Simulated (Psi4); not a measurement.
# HF/STO-3G run of C2H8Si (dimethylsilane)

Aim: the energy change on altering one bond length of C2H8Si (dimethylsilane) at HF/STO-3G, from 2 runs. The job is set up through a Python script.

The results are computed with Psi4 1.11.

**1. Starting point**

The species is C2H8Si (11 atoms), meant as a singlet with charge 0. As SMILES, `C[SiH2]C`. The shape is that of a PBE0-D4/def2-TZVP optimisation.

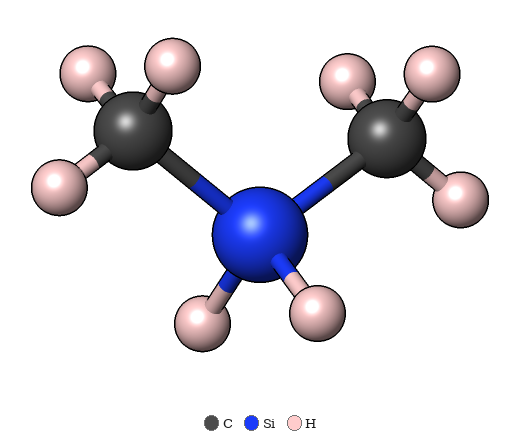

Viewed from a chosen angle; carbon dark grey, silicon blue, hydrogen pink.

**2. A single-point energy at HF/STO-3G**

The input, calc.py:

```python
import psi4

psi4.set_memory(1600000000)
psi4.set_num_threads(1)
psi4.core.set_output_file('run.log', False)

m = psi4.geometry("""
0 1
C
Si 1 1.871842
C 2 1.871933 1 111.46415
H 1 1.09234 2 111.03443 3 -179.99469
H 1 1.092952 4 107.9583 2 121.73622
H 1 1.09287 4 107.96332 5 116.52296
H 2 1.4913 1 109.49062 4 58.71841
H 2 1.491244 7 107.33853 3 -118.7562
H 3 1.092962 2 110.87928 8 178.73457
H 3 1.092443 9 107.9592 2 121.83466
H 3 1.092952 10 107.96117 9 -116.52088
symmetry c1
""")

psi4.set_options({
    'reference': 'rhf',
    'puream': True,
    'e_convergence': 1e-09,
    'd_convergence': 1e-08,
    'scf_type': 'pk',
})

e_tot, wfn = psi4.energy("scf/STO-3G", molecule=m, return_wfn=True)
print(f'total energy {e_tot:.8f} hartree = {e_tot * 27.211386:.5f} eV')
```

Started as:

```console
$ python calc.py
```

run.log:

```text
=> Loading Basis Set <=

    Name: STO-3G
    Role: ORBITAL
    Keyword: BASIS

         ---------------------------------------------------------
                                   SCF
                              RHF Reference
                        1 Threads,   1525 MiB Core
         ---------------------------------------------------------

  ==> Geometry <==

    Molecular point group: c1
    Full point group: C1

    Geometry (in Angstrom), charge = 0, multiplicity = 1:

       Center              X                  Y                   Z               Mass
    ------------   -----------------  -----------------  -----------------  -----------------
         C            0.000003387352     0.429756452223    -1.579063915151    12.000000000000
         SI           0.000003387352     0.429756452223     0.292778084849    27.976926534650
         C            0.000003387352    -1.312351827802     0.977753921764    12.000000000000
         H            0.000097876339     1.449308272113    -1.971136297791     1.007825032230
         H           -0.884290674287    -0.080986964426    -1.968562630431     1.007825032230
         H            0.884067399930    -0.081217444966    -1.968552470767     1.007825032230
         H           -1.201398307405     1.159843953477     0.790354107531     1.007825032230
         H            1.201370737053     1.159822833518     0.790300182358     1.007825032230
         H           -0.884152739143    -1.861844994703     0.644750713140     1.007825032230
         H           -0.000135153646    -1.304157237861     2.070166178081     1.007825032230
         H            0.884266164033    -1.861769224701     0.644941752419     1.007825032230

  Running in c1 symmetry.

  Rotational constants: A =      0.56144  B =      0.19688  C =      0.16283 [cm^-1]
  Rotational constants: A =  16831.47426  B =   5902.31133  C =   4881.57141 [MHz]
  Nuclear repulsion =  114.158506180602885

  Charge       = 0
  Multiplicity = 1
  Electrons    = 34
  Nalpha       = 17
  Nbeta        = 17

  ==> Algorithm <==

  SCF Algorithm Type is PK.
  DIIS enabled.
  MOM disabled.
  Fractional occupation disabled.
  Guess Type is SAD.
  Energy threshold   = 1.00e-09
  Density threshold  = 1.00e-08
  Integral threshold = 1.00e-12

  ==> Primary Basis <==

  Basis Set: STO-3G
    Blend: STO-3G
    Number of shells: 19
    Number of basis functions: 27
    Number of Cartesian functions: 27
    Spherical Harmonics?: true
    Max angular momentum: 1

  ==> Integral Setup <==

  Using in-core PK algorithm.
   Calculation information:
      Number of atoms:                  11
      Number of AO shells:              19
      Number of primitives:             57
      Number of atomic orbitals:        27
      Number of basis functions:        27

      Integral cutoff                 1.00e-12
      Number of threads:                 1

  Performing in-core PK
  Using 143262 doubles for integral storage.
  We computed 17562 shell quartets total.
  Whereas there are 18145 unique shell quartets.

  ==> DiskJK: Disk-Based J/K Matrices <==

    J tasked:                  Yes
    K tasked:                  Yes
    wK tasked:                  No
    Memory [MiB]:             1144
    Schwarz Cutoff:          1E-12

  Minimum eigenvalue in the overlap matrix is 2.2996417757E-01.
  Reciprocal condition number of the overlap matrix is 9.7917594985E-02.
    Using symmetric orthogonalization.

  ==> Pre-Iterations <==

  SCF Guess: Superposition of Atomic Densities via on-the-fly atomic UHF (no occupation information).

   -------------------------
    Irrep   Nso     Nmo
   -------------------------
     A         27      27
   -------------------------
    Total      27      27
   -------------------------

  ==> Iterations <==

                        Total Energy        Delta E     RMS |[F,P]|

   @RHF iter SAD:  -361.86242990522942   -3.61862e+02   0.00000e+00
   @RHF iter   1:  -365.09602904435627   -3.23360e+00   2.95707e-03 ADIIS/DIIS
   @RHF iter   2:  -365.10133232037913   -5.30328e-03   6.09087e-04 ADIIS/DIIS
   @RHF iter   3:  -365.10159538649293   -2.63066e-04   9.98449e-05 DIIS
   @RHF iter   4:  -365.10160246077868   -7.07429e-06   5.85036e-06 DIIS
   @RHF iter   5:  -365.10160248387359   -2.30949e-08   1.26532e-06 DIIS
   @RHF iter   6:  -365.10160248472391   -8.50321e-10   1.53857e-07 DIIS
   @RHF iter   7:  -365.10160248474307   -1.91562e-11   1.54131e-08 DIIS
   @RHF iter   8:  -365.10160248474358   -5.11591e-13   1.09206e-09 DIIS
  Energy and wave function converged.

  ==> Post-Iterations <==

    Orbital Energies [Eh]
    ---------------------

    Doubly Occupied:

       1A    -67.982285     2A    -10.988566     3A    -10.988515
       4A     -5.960785     5A     -3.986151     6A     -3.986123
       7A     -3.986108     8A     -0.911392     9A     -0.878678
      10A     -0.636158    11A     -0.530084    12A     -0.524511
      13A     -0.506843    14A     -0.505289    15A     -0.395940
      16A     -0.388973    17A     -0.381495

    Virtual:

      18A      0.518881    19A      0.530397    20A      0.542655
      21A      0.554302    22A      0.717451    23A      0.740360
      24A      0.740698    25A      0.753930    26A      0.759745
      27A      0.765993

    Final Occupation by Irrep:
              A
    DOCC [    17 ]
    NA   [    17 ]
    NB   [    17 ]

  @RHF Final Energy:  -365.10160248474358

   => Energetics <=

    Nuclear Repulsion Energy =            114.1585061806028847
    One-Electron Energy =                -731.4444255421153684
    Two-Electron Energy =                 252.1843168767689178
    Total Energy =                       -365.1016024847435801

Computation Completed

Properties will be evaluated at   0.000000,   0.000000,   0.000000 [a0]

Properties computed using the SCF density matrix

 Multipole Moments:

 ------------------------------------------------------------------------------------
     Multipole            Electronic (a.u.)      Nuclear  (a.u.)        Total (a.u.)
 ------------------------------------------------------------------------------------

 L = 1.  Multiply by 2.5417464519 to convert [e a0] to [Debye]
 Dipole X            :          0.0001707           -0.0001637            0.0000070
 Dipole Y            :          1.2711150           -1.3227757           -0.0516606
 Dipole Z            :          0.8654315           -0.9008423           -0.0354109
 Magnitude           :                                                    0.0626319

 ------------------------------------------------------------------------------------

	total time  =          0 seconds =       0.00 minutes
```

Standard output:

```text
total energy -365.10160248 hartree = -9934.92063 eV
```

It took 1.1 s on 1 thread of AMD EPYC 9R45 (Zen 5), shared host; peak memory 0.18 GiB.

(Part 1 of 2 ends here.)
